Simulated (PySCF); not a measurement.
Input

```
{"job": {"kind": "uv", "xc": "CAM-B3LYP", "basis": "def2-SVPD", "ip": true}, "charge": 0, "multiplicity": 1}
C      1.818125     0.175687     0.275449
N      0.391468     0.117211     0.098220
C     -0.358631    -0.963867    -0.226181
C     -1.663665    -0.521675    -0.332023
C     -1.579141     0.858811    -0.053113
N     -0.331390     1.228543     0.203008
H      2.049831     0.748757     1.183074
H      2.301368     0.664881    -0.584186
H      2.213462    -0.842691     0.379194
H      0.084374    -1.950031    -0.349863
H     -2.545106    -1.112130    -0.569238
H     -2.380694     1.596513    -0.024355
```

Run with:

```sh
OMP_NUM_THREADS=1 python probes_run.py task.json out
```

Geometry: PBE0-D3(BJ)/def2-SVP.

Theory: CAM-B3LYP/def2-SVPD, SCF density, gas phase (PySCF).

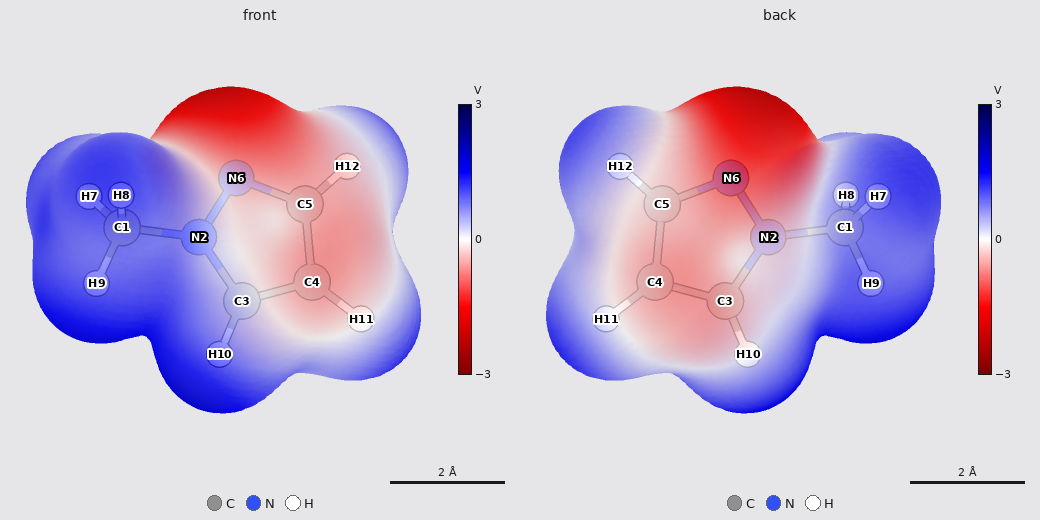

C$_{4}$H$_{6}$N$_{2}$. The electrostatic potential painted on the density surface at 0.004 e/bohr³, seen from the front and from behind; the colour scale runs from red (negative) to blue (positive).

> Where is the surface potential most negative and most positive?

The most negative region (about −2.1 V) lies over N6, the most positive (about +1.7 V) over H10. N6 is a likely acceptor of a hydrogen bond.

Timing: the TDDFT CAM-B3LYP/def2-SVPD run behind this (12 atoms in its input) needed 95 s of wall time on one thread of Intel Xeon Platinum 8259CL, with a peak memory of 0.91 GiB. The host was shared, so the time is rough.
